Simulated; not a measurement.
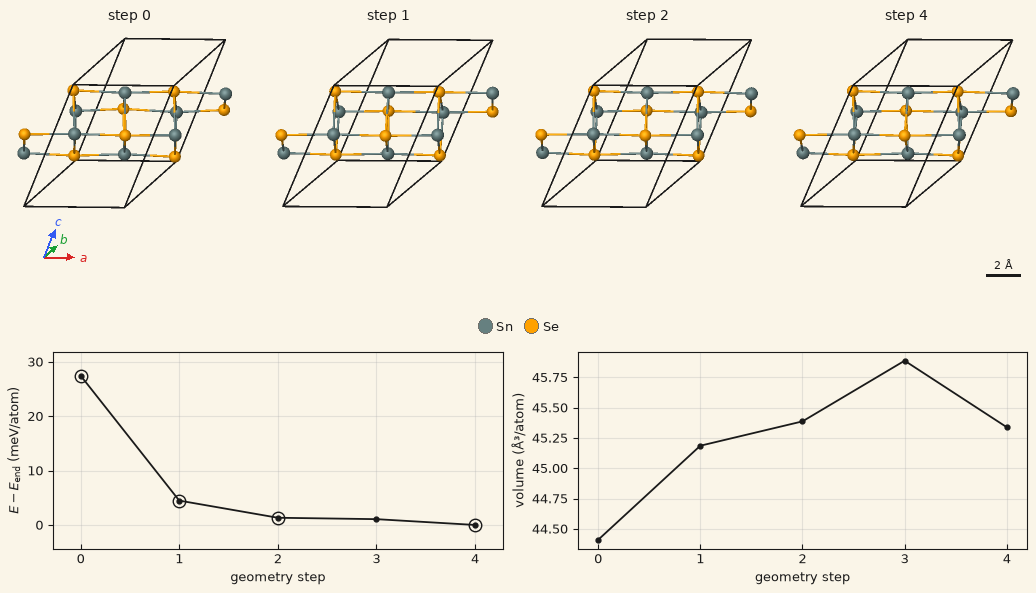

Frames of a relaxation of crystalline SnSe (a generated structure, set up in P1) (coarse preliminary run), marked on the history of the run. The picture is a ball-and-stick view of the cell of the calculation, reduced to other axes, seen from a free direction. Lengths and directions refer to the drawn axes.

Theory: DFT PBE, scalar-relativistic, plane waves, PAW. (plane-wave cutoff 420 eV; k-point mesh 4 × 4 × 4; occupations gaussian; smearing width 0.1 eV; no spin polarisation; cell and atoms relaxed; force threshold 0.025 eV/Å; at most 60 steps)

**What happens along the run?**

The run was cut off at its time limit before the relaxation converged, so the last structure is only a point on the way. After 4 geometry steps the energy has fallen by 27.5 meV per atom. The largest force component goes from 0.44 to 0.069 eV/Å. Pressure: 0.25 GPa at the start and −0.15 GPa at the end. The largest move relative to the cell is that of a Se atom, 0.16 Å roughly along [−3 1 −1]. Largest moves by element: Se 0.16 Å, Sn 0.11 Å. Cell: a 5.943 → 6.195 Å (+4.2 %), b 8.238 → 8.255 Å (+0.2 %), c 8.247 → 8.238 Å (−0.1 %), α 83.0° → 81.8°, β 69.4° → 68.0°, γ 70.1° → 68.2°. Volume +2.1 %. Among the contacts that change: Se–Sn 2.952 → 3.233 Å, Se–Sn 3.053 → 3.271 Å, Se–Sn 2.969 → 2.790 Å, Se–Sn 3.142 → 3.300 Å. Among the angles between lasting bonds that change: Sn–Se–Sn 85.1° → 91.6°, Sn–Se–Sn 85.9° → 91.6°, Se–Sn–Se 89.6° → 95.2°. The space group stays P1 (No. 1). From step 0 to 1: a Se atom moves most (0.20 Å), volume +1.7 %, energy −23.0 meV per atom. From step 1 to 2: Sn and Se atoms move most (0.07 Å), volume +0.4 %, energy −3.2 meV per atom. From step 2 to 4: a Sn atom moves most (0.08 Å), volume −0.1 %, energy −1.3 meV per atom.

The PBE cell relaxation behind this (8 atoms in its input) was stopped at its time limit after 9.8 min of wall time on one thread of Arm Neoverse V2, with a peak memory of 0.91 GiB. The command was `dft run input.yaml --threads 1 --pin off --max-ram 2560MiB --backend cpu --events-out ev --progress --plain --runs-dir out`. The host was shared, and the program was a development build.
